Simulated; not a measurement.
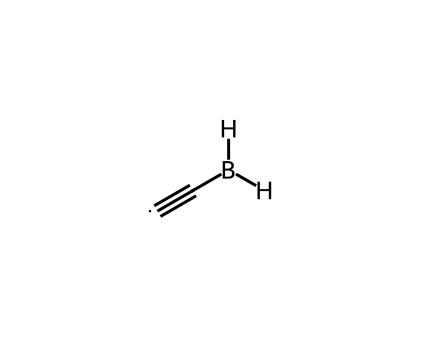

Simulated data, not a measurement (program: the program).

Skeletal drawing of a molecule. The species is neutral and a spin doublet.

> Transcribe the drawing into SMILES.

BC#[C]

> Give the formula, hydrogens included.

C2H2B.

Time and hardware: the PBE0-D4/def2-TZVP relaxation behind this (5 atoms in its input) took 41 s of wall time on 2 threads of Arm Neoverse V1. The host was shared, and the program was a development build.
